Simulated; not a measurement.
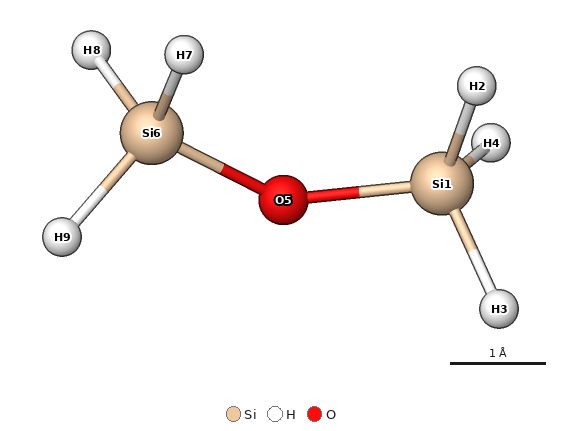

Figure 1. The structure as given in the input (ball-and-stick view, seen at a tilt; atoms are numbered from 1 in the order of the input).

## Nudged elastic band of Si₂H₆O

Si₂H₆O, computed with RKS PBE0-D4/cc-pVDZ.

One setting was made poor on purpose. It belongs to a series of runs on one base structure; here: band between the two ends. Figures and captions count atoms from 1; the log counts them from 0 in places.

### The input
```yaml
crystal:
  periodic: [false, false, false]
  atoms:
    - { symbol: Si, position_ang: [0.23998, 0.040554, 0.159105] }
    - { symbol: H, position_ang: [0.301413, 0.176688, 1.652095] }
    - { symbol: H, position_ang: [1.621097, -0.138233, -0.387579] }
    - { symbol: H, position_ang: [-0.379512, 1.269715, -0.429454] }
    - { symbol: O, position_ang: [-0.681153, -1.298047, -0.263474] }
    - { symbol: Si, position_ang: [-1.650259, -2.460908, 0.46257] }
    - { symbol: H, position_ang: [-1.389231, -2.503733, 1.939377] }
    - { symbol: H, position_ang: [-3.092108, -2.134411, 0.223092] }
    - { symbol: H, position_ang: [-1.326326, -3.786924, -0.148432] }
basis:
  gaussian: { orbitals: cc-pVDZ }
hamiltonian:
  xc: pbe0
  dispersion: d4
neb:
  order_check: false
  images: 9
  f_tol: 0.2
  max_iterations: 59
  final_atoms:
    - { symbol: Si, position_ang: [-0.54145662, 0.37653568, 0.70833028] }
    - { symbol: H, position_ang: [1.59399998, -0.21849417, 0.74661531] }
    - { symbol: H, position_ang: [1.60936101, -0.00439472, -0.0015376] }
    - { symbol: H, position_ang: [-0.145943, 1.14565288, -0.57737986] }
    - { symbol: O, position_ang: [-1.15137339, -1.00267288, -0.07435983] }
    - { symbol: Si, position_ang: [-1.79036712, -2.46182676, 0.48600896] }
    - { symbol: H, position_ang: [-1.84344711, -2.47137521, 1.9852651] }
    - { symbol: H, position_ang: [-3.16848519, -2.61953756, -0.071571] }
    - { symbol: H, position_ang: [-0.91838756, -3.57918627, 0.00592864] }
  initial_path:
    images:
      - { positions_ang: [[0.23998, 0.040554, 0.159105], [0.301413, 0.176688, 1.652095], [1.621097, -0.138233, -0.387579], [-0.379512, 1.269715, -0.429454], [-0.681153, -1.298047, -0.263474], [-1.650259, -2.460908, 0.46257], [-1.389231, -2.503733, 1.939377], [-3.092108, -2.134411, 0.223092], [-1.326326, -3.786924, -0.148432]] }
      - { positions_ang: [[0.1914137, 0.0328093, 0.12739379], [0.44027509, 0.14220135, 1.5869897], [1.61278411, -0.10942251, -0.20957712], [-0.44226677, 1.25407571, -0.44075673], [-0.70298362, -1.31264369, -0.32267279], [-1.65418492, -2.45579942, 0.44957344], [-1.36369, -2.46069674, 1.90981248], [-3.09248129, -2.13520566, 0.23338004], [-1.34496529, -3.79061735, -0.12684281]] }
      - { positions_ang: [[0.1428474, 0.0250646, 0.09568259], [0.57913717, 0.1077147, 1.52188439], [1.60447122, -0.08061202, -0.03157525], [-0.50502155, 1.23843642, -0.45205946], [-0.72481424, -1.32724038, -0.38187158], [-1.65811083, -2.45069083, 0.43657689], [-1.338149, -2.41766048, 1.88024796], [-3.09285459, -2.13600032, 0.24366809], [-1.36360458, -3.79431069, -0.10525363]] }
      - { positions_ang: [[0.09428111, 0.0173199, 0.06397138], [0.71799926, 0.07322806, 1.45677909], [1.59615833, -0.05180153, 0.14642663], [-0.56777632, 1.22279712, -0.46336218], [-0.74664486, -1.34183706, -0.44107038], [-1.66203675, -2.44558225, 0.42358033], [-1.31260801, -2.37462421, 1.85068344], [-3.09322788, -2.13679498, 0.25395613], [-1.38224388, -3.79800404, -0.08366444]] }
      - { positions_ang: [[0.04571481, 0.00957519, 0.03226017], [0.85686135, 0.03874141, 1.39167379], [1.58784544, -0.02299104, 0.3244285], [-0.6305311, 1.20715783, -0.47466491], [-0.76847548, -1.35643375, -0.50026917], [-1.66596266, -2.44047367, 0.41058377], [-1.28706701, -2.33158795, 1.82111892], [-3.09360118, -2.13758964, 0.26424417], [-1.40088317, -3.80169738, -0.06207525]] }
      - { positions_ang: [[-0.00285149, 0.00183049, 0.00054897], [0.99572344, 0.00425476, 1.32656848], [1.57953255, 0.00581945, 0.50243038], [-0.69328587, 1.19151854, -0.48596764], [-0.7903061, -1.37103044, -0.55946796], [-1.66988858, -2.43536508, 0.39758722], [-1.26152601, -2.28855169, 1.7915544], [-3.09397447, -2.1383843, 0.27453222], [-1.41952246, -3.80539073, -0.04048606]] }
      - { positions_ang: [[-0.11057252, 0.07677153, 0.14210523], [1.11537875, -0.04029503, 1.21057785], [1.58549824, 0.00377662, 0.40163678], [-0.5838173, 1.18234541, -0.50425008], [-0.86251956, -1.29735893, -0.46244633], [-1.69398428, -2.44065742, 0.41527156], [-1.37791023, -2.32511639, 1.83029654], [-3.10887662, -2.23461495, 0.20531157], [-1.31929548, -3.76014984, -0.03120312]] }
      - { positions_ang: [[-0.21829354, 0.15171257, 0.28366149], [1.23503406, -0.08484481, 1.09458721], [1.59146393, 0.00173378, 0.30084319], [-0.47434873, 1.17317228, -0.52253253], [-0.93473301, -1.22368741, -0.36542471], [-1.71807999, -2.44594976, 0.43295591], [-1.49429445, -2.3616811, 1.86903868], [-3.12377876, -2.3308456, 0.13609093], [-1.2190685, -3.71490895, -0.02192018]] }
      - { positions_ang: [[-0.32601457, 0.22665361, 0.42521776], [1.35468936, -0.1293946, 0.97859658], [1.59742962, -0.00030905, 0.20004959], [-0.36488015, 1.16399915, -0.54081497], [-1.00694647, -1.1500159, -0.26840308], [-1.7421757, -2.45124209, 0.45064026], [-1.61067867, -2.3982458, 1.90778082], [-3.13868091, -2.42707625, 0.06687029], [-1.11884152, -3.66966805, -0.01263724]] }
      - { positions_ang: [[-0.43373559, 0.30159465, 0.56677402], [1.47434467, -0.17394438, 0.86260594], [1.60339532, -0.00235189, 0.099256], [-0.25541158, 1.15482601, -0.55909741], [-1.07915993, -1.07634439, -0.17138145], [-1.76627141, -2.45653443, 0.46832461], [-1.72706289, -2.43481051, 1.94652296], [-3.15358305, -2.52330691, -0.00235036], [-1.01861454, -3.62442716, -0.0033543]] }
      - { positions_ang: [[-0.54145662, 0.37653568, 0.70833028], [1.59399998, -0.21849417, 0.74661531], [1.60936101, -0.00439472, -0.0015376], [-0.145943, 1.14565288, -0.57737986], [-1.15137339, -1.00267288, -0.07435983], [-1.79036712, -2.46182676, 0.48600896], [-1.84344711, -2.47137521, 1.9852651], [-3.16848519, -2.61953756, -0.071571], [-0.91838756, -3.57918627, 0.00592864]] }
```

Hardware: 1 thread of Arm Neoverse V1, 24 GiB of memory available, shared host.

Run as:
```bash
dft run input.yaml --threads 1 --pin off --max-ram 2048MiB --backend cpu --events-out ev --progress --plain --runs-dir out
```

### What the program printed
```
Engine: dft, aarch64-unknown-linux-gnu
Functional definition: PBE0
  parameter a = 0.25
  parameter kappa = 0.804
  parameter beta = 0.06672455060314922
  exchange = (1 - a)*pbe_x(kappa = kappa, mu = beta*pi^2/3) + a*exact_x
  correlation = pbe_c(beta = beta)
864 factors; integrals over basis functions are off by at most 4.3e-4 eV
mean field evaluation 1: about -17888.9124 eV, gradient 4.4e1 eV
mean field evaluation 2: about -17880.3984 eV, gradient 8.0e1 eV
mean field evaluation 4: about -17892.2326 eV, gradient 5.9e-1 eV
mean field evaluation 8: about -17892.2319 eV, gradient 2.5e-3 eV
mean field -17892.23189473 eV, -657.5273943409 hartree, gradient 8.2e-6 eV, S^2 0.000000; 0 other end points of the search recorded, 0 dependent functions left out
the calculation of the forces begins
reference -17892.23192549 eV, -657.5273954713 hartree; 21, 21 occupied and 59, 59 virtual orbitals, 864 factors
864 factors; integrals over basis functions are off by at most 1.4e-3 eV
mean field evaluation 16: about -17890.0671 eV, gradient 5.3e0 eV
mean field -17890.14992371 eV, -657.4508833172 hartree, gradient 1.4e-5 eV, S^2 0.000000; 0 other end points of the search recorded, 0 dependent functions left out
[... from here on the field's lines of each further geometry are left out, up to the last ...]
NEB iter   1: max|band force component| = 4.831e0 eV/Å  barrier→ = 4.1508 eV  barrier← = 2.0816 eV  Δτ_max = 0.2000 Å  (249 SCF iters)
NEB iter   2: max|band force component| = 3.383e0 eV/Å  barrier→ = 2.9161 eV  barrier← = 0.8469 eV  Δτ_max = 0.2000 Å  (228 SCF iters)
NEB iter   3: max|band force component| = 2.436e0 eV/Å  barrier→ = 2.7204 eV  barrier← = 0.6512 eV  Δτ_max = 0.1953 Å  (219 SCF iters)
NEB iter   4: max|band force component| = 1.361e0 eV/Å  barrier→ = 2.7318 eV  barrier← = 0.6626 eV  Δτ_max = 0.2000 Å  (216 SCF iters)
NEB iter   5: max|band force component| = 7.797e-1 eV/Å  barrier→ = 2.8055 eV  barrier← = 0.7363 eV  Δτ_max = 0.1074 Å  (220 SCF iters)
NEB iter   6: max|band force component| = 5.256e-1 eV/Å  barrier→ = 2.7683 eV  barrier← = 0.6991 eV  Δτ_max = 0.0572 Å  (206 SCF iters)
NEB iter   7: max|band force component| = 3.078e-1 eV/Å  barrier→ = 2.7558 eV  barrier← = 0.6866 eV  CI = image 6  Δτ_max = 0.0358 Å  (207 SCF iters)
the calculation of the forces begins
reference -17890.14653780 eV, -657.4507588874 hartree; 21, 21 occupied and 59, 59 virtual orbitals, 864 factors
866 factors; integrals over basis functions are off by at most 1.1e-3 eV
mean field evaluation 640: about -17889.4472 eV, gradient 8.7e-2 eV
mean field -17889.46606880 eV, -657.4257521126 hartree, gradient 8.8e-5 eV, S^2 0.000000; 1 other end points of the search recorded, 0 dependent functions left out
the calculation of the forces begins
reference -17889.46609874 eV, -657.4257532130 hartree; 21, 21 occupied and 59, 59 virtual orbitals, 866 factors
NEB iter   8: max|band force component| = 1.428e-1 eV/Å  barrier→ = 2.7639 eV  barrier← = 0.6947 eV  CI = image 6  Δτ_max = 0.0000 Å  (405 SCF iters)
```

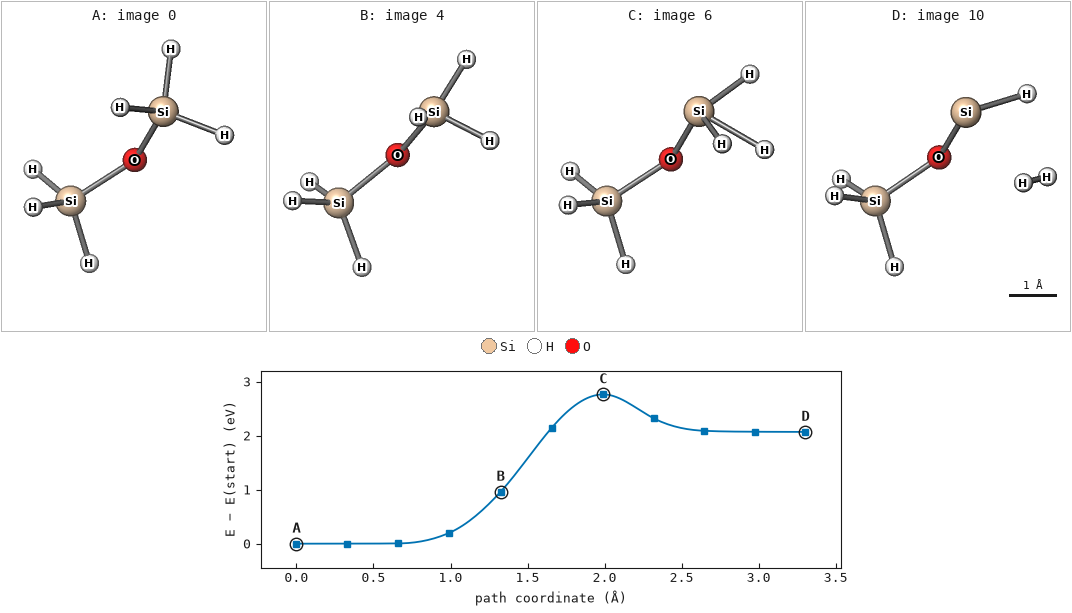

Figure 2. Images of the last band (counted from 0; ball-and-stick, seen at a tilt) above the energy along the path; the line is a cubic interpolation that uses the forces. The highest image is number 6, 2.764 eV above the start and 0.695 eV above the end (the climbing image); the end lies 2.069 eV above the start. The path is 3.30 Å long. The band converged in 8 iterations.

```
Total energy: -17889.60296851 eV, -657.4307830842 hartree
Atom 0 at    -0.215769     0.247489     0.475066 Å, force     0.028551    -0.035788     0.048506 eV/Å
Atom 1 at     1.140086     0.036487     1.149981 Å, force    -0.039920     0.015487    -0.019480 eV/Å
Atom 2 at     1.389001     0.042314    -0.061797 Å, force    -0.001867    -0.028808    -0.003963 eV/Å
Atom 3 at    -0.060991     1.223432    -0.644911 Å, force    -0.000784     0.045320    -0.011754 eV/Å
Atom 4 at    -0.925024    -1.161318    -0.123241 Å, force    -0.023126    -0.048570     0.005270 eV/Å
Atom 5 at    -1.740512    -2.505604     0.478924 Å, force     0.029445     0.032485    -0.038120 eV/Å
Atom 6 at    -1.608308    -2.586757     1.970722 Å, force     0.001190     0.016014     0.004987 eV/Å
Atom 7 at    -3.187081    -2.402054     0.107211 Å, force     0.003042     0.003176     0.005830 eV/Å
Atom 8 at    -1.147502    -3.729287    -0.144655 Å, force     0.003470     0.000686     0.008724 eV/Å
Dipole moment:     0.018563    -0.019625     0.127896 e Å
this run last wrote the band of iteration 8 to [file]
```

### The last band as extended XYZ (Å, eV, eV/Å)
```
9
Properties=species:S:1:pos:R:3:forces:R:3 image=0 energy=-17892.36685
Si    0.2400    0.0406    0.1591   -0.0036  -0.0002   0.0035
H     0.3014    0.1767    1.6521    0.0023  -0.0013   0.0009
H     1.6211   -0.1382   -0.3876    0.0008   0.0022  -0.0022
H    -0.3795    1.2697   -0.4295   -0.0013  -0.0023   0.0015
O    -0.6812   -1.2980   -0.2635    0.0036  -0.0022  -0.0065
Si   -1.6503   -2.4609    0.4626   -0.0011   0.0037   0.0029
H    -1.3892   -2.5037    1.9394   -0.0013   0.0011   0.0011
H    -3.0921   -2.1344    0.2231    0.0008   0.0003  -0.0017
H    -1.3263   -3.7869   -0.1484   -0.0001  -0.0012   0.0005
9
Properties=species:S:1:pos:R:3:forces:R:3 image=1 energy=-17892.36628
Si    0.2463    0.0483    0.1618   -0.0111  -0.0107   0.0068
H     0.4034    0.1490    1.6502   -0.0010  -0.0028   0.0052
H     1.5803   -0.2097   -0.4656    0.0046   0.0008  -0.0013
H    -0.3222    1.3255   -0.3717    0.0022   0.0022   0.0016
O    -0.7949   -1.2072   -0.2300   -0.0031  -0.0032  -0.0254
Si   -1.6711   -2.4572    0.4658    0.0108   0.0176   0.0095
H    -1.4782   -2.4609    1.9535   -0.0005   0.0015   0.0038
H    -3.1205   -2.2653    0.1472   -0.0050  -0.0025   0.0014
H    -1.1991   -3.7579   -0.1039    0.0031  -0.0029  -0.0016
9
Properties=species:S:1:pos:R:3:forces:R:3 image=2 energy=-17892.36201
Si    0.2541    0.0669    0.1670    0.0196  -0.0515   0.0205
H     0.5237    0.2009    1.6372   -0.0257  -0.0036  -0.0069
H     1.5293   -0.2959   -0.5310   -0.0112  -0.0026  -0.0023
H    -0.2652    1.3594   -0.3766   -0.0014   0.0105   0.0080
O    -0.8978   -1.1160   -0.1177   -0.0133   0.0230  -0.0415
Si   -1.6934   -2.4637    0.4797    0.0310   0.0337   0.0124
H    -1.5780   -2.5220    1.9735    0.0048   0.0056   0.0121
H    -3.1325   -2.3625    0.0871   -0.0140  -0.0055   0.0021
H    -1.0964   -3.7024   -0.1119    0.0101  -0.0096  -0.0045
9
Properties=species:S:1:pos:R:3:forces:R:3 image=3 energy=-17892.16504
Si    0.2112    0.0961    0.1940    0.4467  -0.2167  -0.2797
H     0.7492    0.1862    1.5861   -0.6980   0.2264   0.3788
H     1.5212   -0.1754   -0.4328    0.2354  -0.4189  -0.6194
H    -0.2581    1.3389   -0.4894   -0.2506   0.0957   0.3815
O    -0.9355   -1.1059   -0.0604    0.1090   0.0984   0.1271
Si   -1.7268   -2.4873    0.4849    0.0662   0.1232  -0.0141
H    -1.6336   -2.5764    1.9772    0.0077  -0.0030   0.0251
H    -3.1646   -2.3984    0.0742    0.0456   0.0368   0.0038
H    -1.1190   -3.7132   -0.1264    0.0380   0.0580  -0.0030
9
Properties=species:S:1:pos:R:3:forces:R:3 image=4 energy=-17891.40638
Si    0.1016    0.1316    0.2547    1.3789  -0.5695  -0.9706
H     0.9255    0.1233    1.4836   -1.2108   0.4187   1.3851
H     1.4530   -0.0689   -0.2923    0.5358  -0.6590  -1.2916
H    -0.2018    1.3200   -0.5722   -0.7394   0.4443   0.5414
O    -0.9539   -1.1266   -0.0784   -0.0346   0.2336   0.2806
Si   -1.7409   -2.5040    0.4835    0.0344   0.0993   0.0118
H    -1.6249   -2.5784    1.9738   -0.0072  -0.0208   0.0418
H    -3.1804   -2.4059    0.0867    0.0140   0.0053   0.0075
H    -1.1343   -3.7265   -0.1322    0.0290   0.0481  -0.0059
9
Properties=species:S:1:pos:R:3:forces:R:3 image=5 energy=-17890.21880
Si   -0.0471    0.1843    0.3556    1.6973  -0.6189  -1.0617
H     1.0549    0.0742    1.3316   -0.9486   0.3329   1.7274
H     1.3965    0.0012   -0.1704    0.1652  -0.4522  -1.2541
H    -0.1280    1.2773   -0.6207   -0.7080   0.6282   0.2943
O    -0.9480   -1.1484   -0.1021   -0.1852   0.1016   0.2332
Si   -1.7431   -2.5086    0.4818   -0.0162   0.0167   0.0158
H    -1.6154   -2.5814    1.9716   -0.0056  -0.0076   0.0428
H    -3.1845   -2.4047    0.0976   -0.0198  -0.0097   0.0078
H    -1.1414   -3.7292   -0.1376    0.0208   0.0091  -0.0054
9
Properties=species:S:1:pos:R:3:forces:R:3 image=6 energy=-17889.60294
Si   -0.2158    0.2475    0.4751    0.0286  -0.0358   0.0485
H     1.1401    0.0365    1.1500   -0.0399   0.0155  -0.0195
H     1.3890    0.0423   -0.0618   -0.0019  -0.0288  -0.0040
H    -0.0610    1.2234   -0.6449   -0.0008   0.0453  -0.0118
O    -0.9250   -1.1613   -0.1232   -0.0231  -0.0486   0.0053
Si   -1.7405   -2.5056    0.4789    0.0294   0.0325  -0.0381
H    -1.6083   -2.5868    1.9707    0.0012   0.0160   0.0050
H    -3.1871   -2.4021    0.1072    0.0030   0.0032   0.0058
H    -1.1475   -3.7293   -0.1447    0.0035   0.0007   0.0087
9
Properties=species:S:1:pos:R:3:forces:R:3 image=7 energy=-17890.04442
Si   -0.3773    0.3016    0.5485   -0.9599   0.2902   0.4923
H     1.2410    0.0100    0.9666    0.5137  -0.1335  -0.8718
H     1.4140    0.0455    0.0885    0.1198   0.0334   0.6717
H    -0.0382    1.1651   -0.6689    0.1753  -0.2673  -0.1287
O    -0.9143   -1.1590   -0.1423    0.0745  -0.0118  -0.0893
Si   -1.7373   -2.4962    0.4761    0.0334   0.0398  -0.0743
H    -1.6062   -2.5775    1.9688    0.0143   0.0376  -0.0033
H    -3.1868   -2.3983    0.1110    0.0140   0.0100   0.0014
H    -1.1510   -3.7265   -0.1410    0.0148   0.0015   0.0019
9
Properties=species:S:1:pos:R:3:forces:R:3 image=8 energy=-17890.27693
Si   -0.5474    0.3647    0.5844   -0.1231  -0.0072   0.0446
H     1.4139   -0.0588    0.9213    0.0776  -0.0195  -0.0744
H     1.5147    0.0696    0.1467    0.0456  -0.0013   0.0719
H    -0.0527    1.0720   -0.6966    0.0153  -0.0165  -0.0455
O    -0.9820   -1.1158   -0.1386   -0.0184   0.0350   0.0194
Si   -1.7551   -2.4876    0.4704    0.0024   0.0136  -0.0134
H    -1.6353   -2.5431    1.9653   -0.0061   0.0053  -0.0030
H    -3.2002   -2.4386    0.0840   -0.0083  -0.0220   0.0027
H    -1.1120   -3.6976   -0.1296    0.0151   0.0125  -0.0023
9
Properties=species:S:1:pos:R:3:forces:R:3 image=9 energy=-17890.29431
Si   -0.5828    0.3800    0.6309    0.0002  -0.0048  -0.0013
H     1.5457   -0.1458    0.8589    0.0034   0.0004  -0.0114
H     1.6048    0.0412    0.1047    0.0101  -0.0071   0.0079
H    -0.1048    1.0951   -0.6565   -0.0025   0.0076  -0.0083
O    -1.0928   -1.0538   -0.1276   -0.0173  -0.0095   0.0301
Si   -1.7816   -2.4754    0.4744    0.0092   0.0174  -0.0143
H    -1.7248   -2.4915    1.9736   -0.0057   0.0004  -0.0005
H    -3.2052   -2.5474    0.0208   -0.0045  -0.0083  -0.0037
H    -1.0146   -3.6377   -0.0720    0.0071   0.0040   0.0015
9
Properties=species:S:1:pos:R:3:forces:R:3 image=10 energy=-17890.29765
Si   -0.5415    0.3765    0.7083   -0.0025   0.0134   0.0082
H     1.5940   -0.2185    0.7466    0.0016  -0.0003  -0.0060
H     1.6094   -0.0044   -0.0015    0.0019  -0.0019   0.0004
H    -0.1459    1.1457   -0.5774   -0.0031  -0.0073   0.0024
O    -1.1514   -1.0027   -0.0744    0.0102   0.0010  -0.0067
Si   -1.7904   -2.4618    0.4860   -0.0072  -0.0047   0.0032
H    -1.8434   -2.4714    1.9853    0.0020  -0.0014   0.0030
H    -3.1685   -2.6195   -0.0716   -0.0095   0.0000  -0.0066
H    -0.9184   -3.5792    0.0059    0.0066   0.0013   0.0021
```

### Key numbers

```csv
quantity,value
outcome,converged
"barrier, forward",2.764 eV
"barrier, backward",0.695 eV
wall time,4.2 min
peak memory,0.15 GiB
```

### Remarks

A deliberately poor setting: loose force. The order of the saddle point was not checked.
